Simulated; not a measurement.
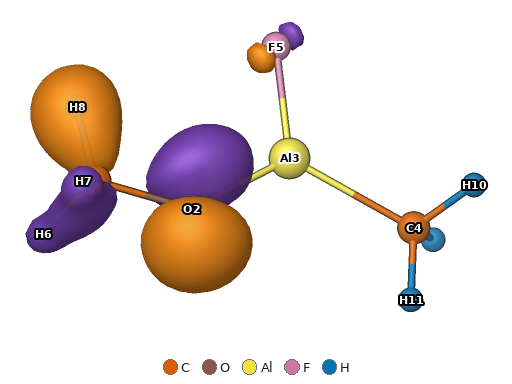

Figure. C2H6AlFO (SMILES C[O][Al]([CH3])[F]). The HOMO−1 at ±0.2 Å⁻³ᐟ² (orange and purple are the two phases), seen at a tilt.

Geometry: PBE0-D4/def2-TZVP.

Theory: RKS PBE0-D4/def2-TZVPP.

The calculation's input:

```
crystal:
  periodic: [false, false, false]
  atoms:
    - {symbol: C, position_ang: [-1.898037, 1.184575, -0.261317]}
    - {symbol: O, position_ang: [-0.945301, 0.193934, -0.003919]}
    - {symbol: Al, position_ang: [0.726557, 0.070114, -0.063698]}
    - {symbol: C, position_ang: [1.633346, -1.568929, 0.399671]}
    - {symbol: F, position_ang: [1.585706, 1.402572, -0.534757]}
    - {symbol: H, position_ang: [-2.585332, 0.849055, -1.044794]}
    - {symbol: H, position_ang: [-2.487098, 1.381488, 0.640355]}
    - {symbol: H, position_ang: [-1.444463, 2.128079, -0.585872]}
    - {symbol: H, position_ang: [2.210456, -1.948218, -0.448244]}
    - {symbol: H, position_ang: [2.341786, -1.406422, 1.216559]}
    - {symbol: H, position_ang: [0.927778, -2.343147, 0.706416]}
basis:
  gaussian: {orbitals: def2-TZVPP}
hamiltonian: {xc: pbe0, dispersion: d4}
output: {orbitals: {seedname: orbitals}}
```

Run with:

```sh
dft run in.yaml --threads 4 --pin off --events-out ev --progress --plain --max-ram 10444MiB
```

Q: What is the character of this orbital?

A: By Hirshfeld shares it lies mainly on O2 (about 55 %), C1 (about 15 %), H8 (about 10 %) and Al3 (about 5 %). Its energy is −8.40 eV.

Timing: the PBE0-D4/def2-TZVPP single point behind this (11 atoms in its input) needed 1.9 s (wall time) on 4 threads of Arm Neoverse V2. The host was shared, so the time is rough. The program was a development build.
